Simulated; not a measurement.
## Simulated STM of Cr(110)-(2x1)-La surface alloy

What would an STM show on Cr(110)-(2x1)-La surface alloy at several biases?

Method: plane-wave DFT, PBE-D3(BJ), built-in PAW, in the first sound run; inputs show where later runs differ.

## 1. Starting point

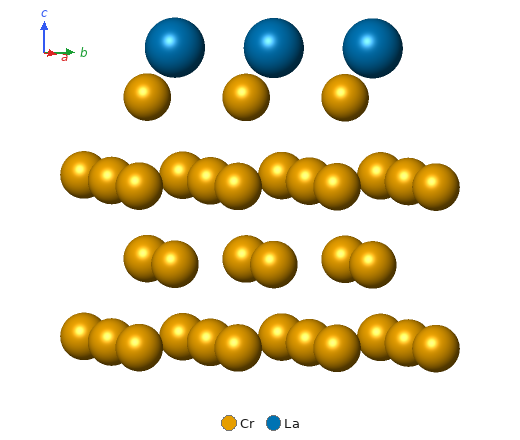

The cell as given, from the side, with the c axis up (chromium orange, lanthanum blue). 1×3×1 cells are drawn. Some periodic images of atoms are drawn too.

The cell holds 8 atoms: 7 Cr and 1 La. Its edges and angles: a = 4.988 Å, b = 2.494 Å, c = 24.497 Å, α = 90.0°, β = 90.0°, γ = 70.5°. Vacuum lies along c.

Coordinates:

```cif
data_structure
_symmetry_space_group_name_H-M 'P 1'
_symmetry_Int_Tables_number 1
_cell_length_a 4.9883
_cell_length_b 2.4942
_cell_length_c 24.4974
_cell_angle_alpha 90.000
_cell_angle_beta 90.000
_cell_angle_gamma 70.529
_cell_volume 287.36
loop_
_atom_site_label
_atom_site_type_symbol
_atom_site_fract_x
_atom_site_fract_y
_atom_site_fract_z
_atom_site_occupancy
Cr1 Cr 0.00000 0.00000 0.34698 1
Cr2 Cr 0.50000 0.00000 0.34698 1
Cr3 Cr 0.25000 0.50000 0.43011 1
Cr4 Cr 0.75000 0.50000 0.43011 1
Cr5 Cr 0.00000 0.00000 0.51324 1
Cr6 Cr 0.50000 0.00000 0.51324 1
Cr7 Cr 0.25000 0.50000 0.59637 1
La8 La 0.75000 0.50000 0.65302 1
```

## 2. Relaxing the slab

The structure is relaxed first, because levels and dipoles at a surface follow the positions of the outer atoms.

Contents of input.yaml:

```yaml
crystal:
  lattice:
    - [4.9883063258, 0.0, 0.0]
    - [0.8313843876, 2.3515101531, 0.0]
    - [0.0, 0.0, 24.4974025895]
  atoms:
    - { symbol: Cr, position: [0.0, 0.0, 0.3469755607] }
    - { symbol: Cr, position: [0.5, 0.0, 0.3469755607] }
    - { symbol: Cr, position: [0.25, 0.5, 0.4301054976] }
    - { symbol: Cr, position: [0.75, 0.5, 0.4301054976] }
    - { symbol: Cr, position: [0.0, 0.0, 0.5132354344] }
    - { symbol: Cr, position: [0.5, 0.0, 0.5132354344] }
    - { symbol: Cr, position: [0.25, 0.5, 0.5963653712] }
    - { symbol: La, position: [0.75, 0.5, 0.6530244393] }
kpoints:
  mp_grid: { grid: [6, 12, 1] }
hamiltonian:
  xc: pbe
  dispersion: d3bj
scf:
  occupations: { method: fermi_dirac, width: 0.1 }
  convergence: { dr2_threshold: 1.0e-08 }
efield:
  axis: 3
  dipole_correction: true
  ramp_position: 0.97
  ramp_width: 0.06
relax:
  f_tol: 0.015
  max_steps: 90
  constraints: [{ sites: [0, 1, 2, 3] }]
output:
  write_potential: true
  write_density: true
  volumetric_format: npy
```

Launch:

```sh
dft run input.yaml --threads 4 --pin off --max-ram 6144MiB --backend cpu --events-out ev --progress --plain --runs-dir out
```

Numbers of over 12 decimals in the logs are rounded to 6 here.

Output:

```text
Engine: dft, x86_64-unknown-linux-gnu
Pseudopotentials: kind: paw
Pseudopotential: Cr, paw, valence charge 14, recommended cutoff 420 eV (normal), Cr.paw
Pseudopotential: La, paw, valence charge 11, recommended cutoff 420 eV (normal), La.paw
Functional definition: PBE
  parameter kappa = 0.804
  parameter beta = 0.066725
  exchange = pbe_x(kappa = kappa, mu = beta*pi^2/3)
  correlation = pbe_c(beta = beta)
Crystal: 8 atoms, lattice volume = 287.356 Å³
Basis set: ecut = 420 eV, 5595 PW (Γ), exchange–correlation on 72×36×360 points (8 copies of the dense FFT grid, shifted against one another)
Bands: 66, of which v1, the nominal top of the filled ones, is band 55 counted from 1 (54 counted from 0)
Symmetry: 2 space group operations
Space group: P2 (ITA 3), of the structure as read, at distance tolerance 6.6e-5 Å
k-points: 38 of 72
Non-local potential: Cr, projectors of the file, l = 0: 3, l = 1: 2, l = 2: 3, l = 3: 1
Non-local potential: La, projectors of the file, l = 0: 3, l = 1: 2, l = 2: 2, l = 3: 3
PAW form: soft (Blöchl's): semilocal exchange-correlation on the pseudo side does not see the compensation charge
PAW one-centre angular grid: Cr, 590 points (default); XC on 64 Gauss nodes
PAW one-centre angular grid: La, 590 points (default); XC on 64 Gauss nodes
Initial density: superposition of atomic densities (neutral atoms: chi_scale 0, normalization atom), corrected by the library's trained network
Initial wavefunctions: pseudopotential atomic-orbital guess
Functional: x = pbe(κ = 0.804, μ = 0.219515), c = pbe(β = 0.066725)
SCF iter   1: F=—  HF=-29891.220138 eV  |F-HF|=—  |Δ(HF+E_count)|=         —  Δρ=2.01e-2  dr2=6.23e0  ethr=1.77e-3  p=0.055 e·Å  D=3.49e-2 V/Å  ΔV_dip=-0.86 eV  dr2_dipole=1.04e0  V_vac-E_F(+/−)=3.70/4.56 eV  ⟨swp⟩=9.4  Hψ=12055  notcnv=0
efield: sawtooth ramp at fractional position 0.9700 (set: `efield.ramp_position`, or a place that a band, a saddle search or an elastic batch's reference lends), width 0.0600; the density the first Hamiltonian is built on has a dipole p = 0.055 e·Å; the dipole correction subtracts the counter field D = 3.49e-2 V/Å, which shifts the + side's vacuum level by -0.86 eV against the − side's; the planar-averaged density in the ramp window peaks in size at 3.3e-5 e/Å³
preconditioner: auto → LDOS  [metal: Δε(μ)=0.029 eV  Ē_g=4.508 eV  σ=0.100 eV  W_gap=0.07  n_scr=48 (ndim 8)  ℏωp=15.6 eV  f_vac=0.552  D(μ)=9.70/eV (n_scr^D=52)  β→1.0]
SCF iter   2: F=—  HF=-29891.129892 eV  |F-HF|=—  |Δ(HF+E_count)|=   9.02e-2  Δρ=7.91e-3  dr2=2.76e-1  ethr=1.77e-3  p=0.152 e·Å  D=9.59e-2 V/Å  ΔV_dip=-2.35 eV  dr2_dipole=1.65e-3  V_vac-E_F(+/−)=2.48/4.83 eV  ⟨swp⟩=2.9  Hψ=3324  notcnv=0
SCF iter   3: F=—  HF=-29891.125016 eV  |F-HF|=—  |Δ(HF+E_count)|=   4.88e-3  Δρ=5.61e-3  dr2=1.51e-1  ethr=2.53e-4  p=0.146 e·Å  D=9.17e-2 V/Å  ΔV_dip=-2.25 eV  dr2_dipole=9.56e-3  V_vac-E_F(+/−)=2.58/4.83 eV  ⟨swp⟩=2.8  Hψ=3953  notcnv=0
SCF iter   4: F=—  HF=-29891.118622 eV  |F-HF|=—  |Δ(HF+E_count)|=   6.39e-3  Δρ=7.02e-4  dr2=3.49e-3  ethr=1.38e-4  p=0.152 e·Å  D=9.58e-2 V/Å  ΔV_dip=-2.35 eV  dr2_dipole=9.42e-5  V_vac-E_F(+/−)=2.51/4.85 eV  ⟨swp⟩=1.9  Hψ=3070  notcnv=0
SCF iter   5: F=—  HF=-29891.118708 eV  |F-HF|=—  |Δ(HF+E_count)|=   8.66e-5  Δρ=2.53e-4  dr2=3.04e-4  ethr=3.20e-6  p=0.156 e·Å  D=9.80e-2 V/Å  ΔV_dip=-2.40 eV  dr2_dipole=1.81e-5  V_vac-E_F(+/−)=2.47/4.87 eV  ⟨swp⟩=2.8  Hψ=4045  notcnv=0
SCF iter   6: F=—  HF=-29891.118754 eV  |F-HF|=—  |Δ(HF+E_count)|=   4.51e-5  Δρ=2.02e-4  dr2=1.38e-4  ethr=2.79e-7  p=0.157 e·Å  D=9.91e-2 V/Å  ΔV_dip=-2.43 eV  dr2_dipole=4.13e-10  V_vac-E_F(+/−)=2.45/4.88 eV  ⟨swp⟩=3.2  Hψ=5444  notcnv=0
SCF iter   7: F=—  HF=-29891.118718 eV  |F-HF|=—  |Δ(HF+E_count)|=   3.60e-5  Δρ=1.18e-4  dr2=7.34e-5  ethr=1.26e-7  p=0.158 e·Å  D=9.96e-2 V/Å  ΔV_dip=-2.44 eV  dr2_dipole=1.44e-6  V_vac-E_F(+/−)=2.44/4.88 eV  ⟨swp⟩=2.3  Hψ=3820  notcnv=0
SCF iter   8: F=—  HF=-29891.118669 eV  |F-HF|=—  |Δ(HF+E_count)|=   4.88e-5  Δρ=1.87e-5  dr2=1.49e-6  ethr=6.73e-8  p=0.159 e·Å  D=9.99e-2 V/Å  ΔV_dip=-2.45 eV  dr2_dipole=4.79e-8  V_vac-E_F(+/−)=2.44/4.88 eV  ⟨swp⟩=1.8  Hψ=2682  notcnv=0
SCF iter   9: F=—  HF=-29891.118975 eV  |F-HF|=—  |Δ(HF+E_count)|=   3.06e-4  Δρ=1.70e-5  dr2=1.33e-6  ethr=1.36e-9  p=0.159 e·Å  D=1.00e-1 V/Å  ΔV_dip=-2.45 eV  dr2_dipole=3.94e-8  V_vac-E_F(+/−)=2.43/4.88 eV  ⟨swp⟩=3.9  Hψ=5930  notcnv=0
SCF iter  10: F=—  HF=-29891.118975 eV  |F-HF|=—  |Δ(HF+E_count)|=   1.08e-8  Δρ=7.92e-6  dr2=3.61e-7  ethr=1.22e-9  p=0.159 e·Å  D=1.00e-1 V/Å  ΔV_dip=-2.45 eV  dr2_dipole=2.83e-8  V_vac-E_F(+/−)=2.43/4.88 eV  ⟨swp⟩=1.9  Hψ=3118  notcnv=0
SCF iter  11: F=—  HF=-29891.118975 eV  |F-HF|=—  |Δ(HF+E_count)|=   1.11e-8  Δρ=1.44e-6  dr2=2.09e-8  ethr=3.31e-10  p=0.159 e·Å  D=1.00e-1 V/Å  ΔV_dip=-2.45 eV  dr2_dipole=7.74e-9  V_vac-E_F(+/−)=2.43/4.88 eV  ⟨swp⟩=2.5  Hψ=3490  notcnv=0
SCF iter  12: F=-29891.118975 eV  HF=-29891.118975 eV  |F-HF|=5.89e-9  |Δ(HF+E_count)|=   4.30e-9  Δρ=4.65e-7  dr2=5.24e-9  ethr=9.17e-12  p=0.159 e·Å  D=1.00e-1 V/Å  ΔV_dip=-2.45 eV  dr2_dipole=2.26e-9  V_vac-E_F(+/−)=2.43/4.88 eV  ⟨swp⟩=11.0  Hψ=19999  notcnv=0
SCF 1 converged in 12 iterations: F = -29891.118975 eV  dr2 = 5.24e-9
  greatest PAW one-centre occupation: 1.000 electrons in one spin orbital (limit 2), on the Cr atom at site 3 (counted from 0), in its partial waves of l = 0
relax step   1: F+E_penalty+E_count = -29891.11897478 eV  Δ(F+E_penalty+E_count) = +0.000e0 eV  max|allowed force component| = 1.287e0 eV/Å  Δτ_max = 0.0000 Å  (12 SCF iters, accepted)
Initial density: handed on by an earlier stage of this run
Initial wavefunctions: those handed on with the density
iter 1 solved again at ethr=3.03e-3 eV; its pass at ethr=3.10e-3 eV (dr2=3.30e0 eV) is discarded
SCF iter   1: F=—  HF=-29891.545056 eV  |F-HF|=—  |Δ(HF+E_count)|=         —  Δρ=1.45e-2  dr2=3.40e0  ethr=3.03e-3  p=0.159 e·Å  D=1.00e-1 V/Å  ΔV_dip=-2.45 eV  dr2_dipole=5.61e-2  V_vac-E_F(+/−)=2.49/4.94 eV  ⟨swp⟩=1.1  Hψ=9441  notcnv=0
efield: sawtooth ramp at fractional position 0.9700 (set: `efield.ramp_position`, or a place that a band, a saddle search or an elastic batch's reference lends), width 0.0600; the density the first Hamiltonian is built on has a dipole p = 0.159 e·Å; the dipole correction subtracts the counter field D = 1.00e-1 V/Å, which shifts the + side's vacuum level by -2.45 eV against the − side's; the planar-averaged density in the ramp window peaks in size at 1.1e-5 e/Å³
[...]
SCF iter   9: F=—  HF=-29891.546489 eV  |F-HF|=—  |Δ(HF+E_count)|=   1.91e-5  Δρ=1.14e-5  dr2=6.70e-7  ethr=1.42e-8  p=0.164 e·Å  D=1.03e-1 V/Å  ΔV_dip=-2.52 eV  dr2_dipole=5.07e-8  V_vac-E_F(+/−)=2.36/4.89 eV  ⟨swp⟩=2.3  Hψ=3970  notcnv=0
SCF iter  10: F=—  HF=-29891.546796 eV  |F-HF|=—  |Δ(HF+E_count)|=   3.08e-4  Δρ=2.77e-6  dr2=3.92e-8  ethr=6.15e-10  p=0.164 e·Å  D=1.03e-1 V/Å  ΔV_dip=-2.52 eV  dr2_dipole=1.09e-9  V_vac-E_F(+/−)=2.36/4.89 eV  ⟨swp⟩=3.6  Hψ=5421  notcnv=0
SCF iter  11: F=-29891.546797 eV  HF=-29891.546796 eV  |F-HF|=1.53e-8  |Δ(HF+E_count)|=   4.74e-8  Δρ=1.43e-6  dr2=8.39e-9  ethr=9.17e-12  p=0.164 e·Å  D=1.03e-1 V/Å  ΔV_dip=-2.52 eV  dr2_dipole=5.70e-11  V_vac-E_F(+/−)=2.36/4.89 eV  ⟨swp⟩=11.7  Hψ=21395  notcnv=0
SCF 3 converged in 11 iterations: F = -29891.546797 eV  dr2 = 8.39e-9
relax step   3: F+E_penalty+E_count = -29891.54679651 eV  Δ(F+E_penalty+E_count) = -1.708e-1 eV  max|allowed force component| = 4.630e-1 eV/Å  Δτ_max = 0.1941 Å  (11 SCF iters, accepted)
[...]
relax step   4: F+E_penalty+E_count = -29891.63597567 eV  Δ(F+E_penalty+E_count) = -8.918e-2 eV  max|allowed force component| = 2.060e-1 eV/Å  Δτ_max = 0.1951 Å  (11 SCF iters, accepted)
[...]
relax step   5: F+E_penalty+E_count = -29891.65134907 eV  Δ(F+E_penalty+E_count) = -1.537e-2 eV  max|allowed force component| = 1.082e-1 eV/Å  Δτ_max = 0.1279 Å  (10 SCF iters, accepted)
[...]
relax step   6: F+E_penalty+E_count = -29891.65297805 eV  Δ(F+E_penalty+E_count) = -1.629e-3 eV  max|allowed force component| = 1.909e-2 eV/Å  Δτ_max = 0.0188 Å  (10 SCF iters, accepted)
SCF iter   1: F=—  HF=-29891.652878 eV  |F-HF|=—  |Δ(HF+E_count)|=         —  Δρ=6.50e-4  dr2=4.61e-3  ethr=3.37e-5  p=0.157 e·Å  D=9.86e-2 V/Å  ΔV_dip=-2.42 eV  dr2_dipole=8.59e-4  V_vac-E_F(+/−)=2.47/4.89 eV  ⟨swp⟩=1.9  Hψ=3293  notcnv=0
efield: sawtooth ramp at fractional position 0.9700 (set: `efield.ramp_position`, or a place that a band, a saddle search or an elastic batch's reference lends), width 0.0600; the density the first Hamiltonian is built on has a dipole p = 0.157 e·Å; the dipole correction subtracts the counter field D = 9.86e-2 V/Å, which shifts the + side's vacuum level by -2.42 eV against the − side's; the planar-averaged density in the ramp window peaks in size at 5.7e-6 e/Å³
preconditioner: auto → LDOS  [metal: Δε(μ)=0.008 eV  Ē_g=4.668 eV  σ=0.100 eV  W_gap=0.02  n_scr=48 (ndim 8)  ℏωp=15.6 eV  f_vac=0.575  D(μ)=8.52/eV (n_scr^D=48)  β→1.0]
SCF iter   2: F=—  HF=-29891.652813 eV  |F-HF|=—  |Δ(HF+E_count)|=   6.59e-5  Δρ=3.49e-4  dr2=4.42e-4  ethr=4.23e-6  p=0.157 e·Å  D=9.88e-2 V/Å  ΔV_dip=-2.42 eV  dr2_dipole=5.12e-6  V_vac-E_F(+/−)=2.47/4.89 eV  ⟨swp⟩=1.1  Hψ=2892  notcnv=0
SCF iter   3: F=—  HF=-29891.652779 eV  |F-HF|=—  |Δ(HF+E_count)|=   3.38e-5  Δρ=2.09e-4  dr2=1.58e-4  ethr=4.06e-7  p=0.157 e·Å  D=9.89e-2 V/Å  ΔV_dip=-2.42 eV  dr2_dipole=1.57e-6  V_vac-E_F(+/−)=2.47/4.89 eV  ⟨swp⟩=3.1  Hψ=5206  notcnv=0
SCF iter   4: F=—  HF=-29891.652770 eV  |F-HF|=—  |Δ(HF+E_count)|=   9.12e-6  Δρ=2.33e-5  dr2=2.41e-6  ethr=1.45e-7  p=0.157 e·Å  D=9.89e-2 V/Å  ΔV_dip=-2.42 eV  dr2_dipole=6.45e-9  V_vac-E_F(+/−)=2.47/4.89 eV  ⟨swp⟩=2.0  Hψ=3281  notcnv=0
SCF iter   5: F=—  HF=-29891.653031 eV  |F-HF|=—  |Δ(HF+E_count)|=   2.62e-4  Δρ=6.10e-6  dr2=1.63e-7  ethr=2.21e-9  p=0.157 e·Å  D=9.89e-2 V/Å  ΔV_dip=-2.42 eV  dr2_dipole=5.47e-9  V_vac-E_F(+/−)=2.47/4.89 eV  ⟨swp⟩=3.2  Hψ=5190  notcnv=0
SCF iter   6: F=—  HF=-29891.653032 eV  |F-HF|=—  |Δ(HF+E_count)|=   1.46e-7  Δρ=3.25e-6  dr2=4.02e-8  ethr=1.49e-10  p=0.157 e·Å  D=9.89e-2 V/Å  ΔV_dip=-2.42 eV  dr2_dipole=1.40e-9  V_vac-E_F(+/−)=2.47/4.89 eV  ⟨swp⟩=3.1  Hψ=4834  notcnv=0
SCF iter   7: F=—  HF=-29891.653032 eV  |F-HF|=—  |Δ(HF+E_count)|=   4.69e-8  Δρ=1.92e-6  dr2=1.29e-8  ethr=9.17e-12  p=0.157 e·Å  D=9.89e-2 V/Å  ΔV_dip=-2.42 eV  dr2_dipole=1.46e-12  V_vac-E_F(+/−)=2.47/4.89 eV  ⟨swp⟩=11.7  Hψ=20508  notcnv=0
SCF iter   8: F=-29891.653032 eV  HF=-29891.653032 eV  |F-HF|=1.44e-9  |Δ(HF+E_count)|=   1.66e-9  Δρ=7.07e-7  dr2=1.85e-9  ethr=9.17e-12  p=0.157 e·Å  D=9.89e-2 V/Å  ΔV_dip=-2.42 eV  dr2_dipole=6.09e-11  V_vac-E_F(+/−)=2.47/4.89 eV  ⟨swp⟩=10.1  Hψ=16817  notcnv=0
SCF 7 converged in 8 iterations: F = -29891.653032 eV  dr2 = 1.85e-9
relax step   7: F+E_penalty+E_count = -29891.65303156 eV  Δ(F+E_penalty+E_count) = -5.351e-5 eV  max|allowed force component| = 5.853e-3 eV/Å  Δτ_max = 0.0044 Å  (8 SCF iters, accepted)
NSCF: frozen V_eff on 38 k-points
the band table was solved once a step of the walk had ended and its energy, with any forces and stress, was formed, with the checks that follow a solve (11380 applications of the Hamiltonian). They found nothing against the state; the energy, forces and stress were not computed again (output.eigenvalues in the input reference)
SCF converged after 8 iterations
Free energy (F): -29891.653032 eV
Harris-Foulkes:  -29891.653032 eV  (|F-HF|=1.44e-9)
Internal energy: -29891.367994 eV  (E = F + TS)
E sigma→0 (E₀):  -29891.510513 eV
Entropy (-TS):   -0.285037 eV (-35.630 meV/atom)
Fermi energy:    4.684361 eV
Dipole field:    D = 0.098902 V/Å  (p = 0.157058 e·Å, saw-weighted, corrected)
Work function:   Φ+ = 2.4680 eV   Φ− = 4.8909 eV
Levels:          The Fermi level and band energies are counted from a zero that moves with the ramp; work functions are not
--- Per-component energies (eV) ---
  E_band       = -2551.048113
  E_kinetic    = 2607.275340
  E_local      = -178056.593049  (includes V_loc(G=0)·N_el)
  E_nonlocal   = 652.989771
  E_hartree    = 87690.970163
  E_xc         = -1119.881043
  E_vxc        = -1398.701519  (∫ρ·V_xc dr)
  E_paw        = -13785.914283  (= ΣΔE_a)
  E_vpaw       = -1746.261555  (= ΣTr[D̂ρ^β])
  E_aug_tail   = 0.002578  (compensation charges beyond the density's cutoff)
  E_efield     = 0.007767  (sawtooth field / dipole correction)
  E_vefield    = 8.299337  (∫n·V_field dr)
  E_ewald      = 72122.841839
  E_disp       = -3.067076  (pairwise vdW)
  E_smearing   = -0.285037  (= −TS)
  E_closure    = -0.000000  (closes the sum)
  Σ components = -29891.653032   (vs F -29891.653032, Δ=0.00e0)
--- Forces (eV/Å), atoms counted from 1 ---
  atom   1  Cr    -0.01640926     0.10158074     0.79230668
  atom   2  Cr     0.01640926    -0.10158074     0.79230668
  atom   3  Cr     0.00000000     0.00000000    -0.58911601
  atom   4  Cr     0.00000000     0.00000000    -1.00522334
  atom   5  Cr     0.00585271     0.00063895     0.00451900
  atom   6  Cr    -0.00585271    -0.00063895     0.00451900
  atom   7  Cr     0.00000000     0.00000000     0.00534933
  atom   8  La     0.00000000     0.00000000    -0.00465788
  max |Σ_I F_I| component: 3.46e-6 eV/Å
--- Band table (eV; the first three rows and the last of 38) ---
  k-point 0: bands = [... 51 lower, 4.3319, 4.3367, 4.8171, 4.9939, 5.0618, 5.2332, 5.5432, 5.6045, ... 7 higher]
  k-point 1: bands = [... 51 lower, 4.0871, 4.2722, 4.7230, 4.8740, 4.9845, 5.0336, 5.2840, 5.4490, ... 7 higher]
  k-point 2: bands = [... 51 lower, 3.9851, 4.0877, 4.1569, 4.4605, 4.6770, 4.9926, 5.2076, 5.4183, ... 7 higher]
  k-point 37: bands = [... 51 lower, 4.1595, 4.1996, 4.2586, 4.6753, 4.9383, 4.9657, 5.0476, 5.2308, ... 7 higher]
--- Relaxed structure (7 steps of the walk, 7 accepted, 0 SCFs on fresh bases) ---
  F+E_penalty+E_count = -29891.65303156 eV   max|allowed force component| = 5.853e-3 eV/Å
  atoms:
    - { symbol: Cr, position: [0.0, 0.0, 0.3469755607] }
    - { symbol: Cr, position: [0.5, 0.0, 0.3469755607] }
    - { symbol: Cr, position: [0.25, 0.5, 0.430105] }
    - { symbol: Cr, position: [0.750000, 0.5, 0.430105] }
    - { symbol: Cr, position: [-0.00570426, -0.00891031, 0.509825] }
    - { symbol: Cr, position: [0.505704, 0.00891031, 0.509825] }
    - { symbol: Cr, position: [0.25, 0.5, 0.583862] }
    - { symbol: La, position: [0.750000, 0.5, 0.624863] }
```

The job ended after 75 s (4 threads of Intel Xeon Platinum 8559C (Emerald Rapids), shared host; peak memory 1.1 GiB).

This run has no spin polarisation, although Cr can carry a moment.

Step by step:

```
step  energy less that of the first step (eV)  largest force component (eV/Å)
   1                                   0.0000                          1.2867
   2                                  -0.2570                          0.7773
   3                                  -0.4278                          0.4630
   4                                  -0.5170                          0.2060
   5                                  -0.5324                          0.1082
   6                                  -0.5340                          0.0191
   7                                  -0.5341                          0.0059
```

The run keeps the 2 symmetry operations that it works with, so distortions that break them were not tested.

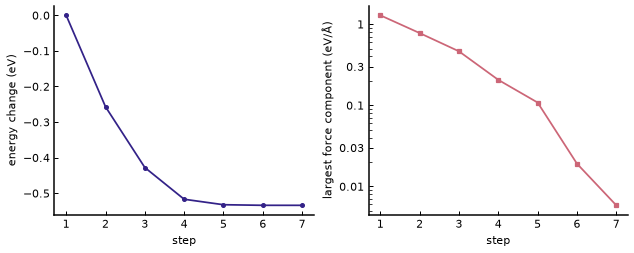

Energy and largest force along the relaxation.

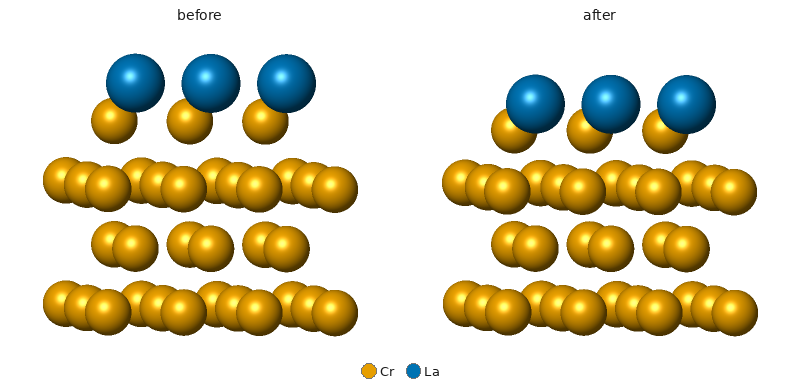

The structure before and after the relaxation, drawn at the same scale.

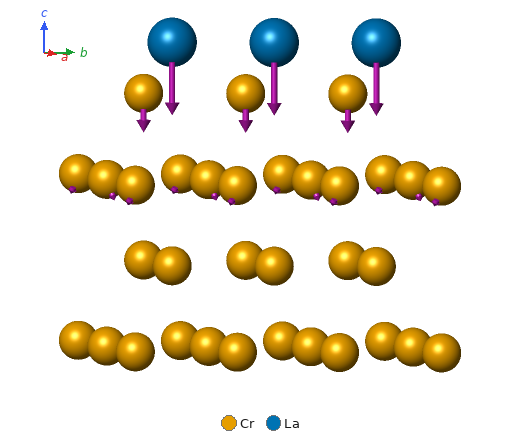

Displacements in the relaxation, exaggerated; the longest in the cell stands for 0.69 Å. 1×3×1 cells are drawn. Some periodic images of atoms are drawn too.

The atoms that moved most (Å):

```
atom      dx      dy      dz  length
 La8   0.000   0.000  -0.690   0.690
 Cr7   0.000   0.000  -0.306   0.306
 Cr6   0.036   0.021  -0.084   0.093
 Cr5  -0.036  -0.021  -0.084   0.093
```

Final coordinates:

```cif
data_structure
_symmetry_space_group_name_H-M 'P 1'
_symmetry_Int_Tables_number 1
_cell_length_a 4.9883
_cell_length_b 2.4942
_cell_length_c 24.4974
_cell_angle_alpha 90.000
_cell_angle_beta 90.000
_cell_angle_gamma 70.529
_cell_volume 287.36
loop_
_atom_site_label
_atom_site_type_symbol
_atom_site_fract_x
_atom_site_fract_y
_atom_site_fract_z
_atom_site_occupancy
Cr1 Cr 0.00000 0.00000 0.34698 1
Cr2 Cr 0.50000 0.00000 0.34698 1
Cr3 Cr 0.25000 0.50000 0.43011 1
Cr4 Cr 0.75000 0.50000 0.43011 1
Cr5 Cr 0.99430 0.99109 0.50983 1
Cr6 Cr 0.50570 0.00891 0.50983 1
Cr7 Cr 0.25000 0.50000 0.58386 1
La8 La 0.75000 0.50000 0.62486 1
```

Numbers from this step:

```yaml
energy_at_zero_smearing: -29891.5105 eV
work_function_upper_face: 2.468 eV
work_function_lower_face: 4.891 eV
dipole_along_the_normal: 0.1571 e·Å
step_between_the_vacuum_levels: -2.423 eV
```

The relaxation took 7 steps and lowered the energy by 0.53 eV; the largest force on the free atoms ends at 0.0059 eV/Å.

The work function of the upper face is 2.47 eV.

(Continued in part 2 of 3.)

[Logs are printed without paths, hosts, clocks, repeated set-up lines and the standing remarks that a program may print on its own settings, such as how far it seeks lower states.]

[Hosts, paths, dates, database ids (printed as entryN), source tags and the programs' standing remarks are cut or masked in the printed files.]
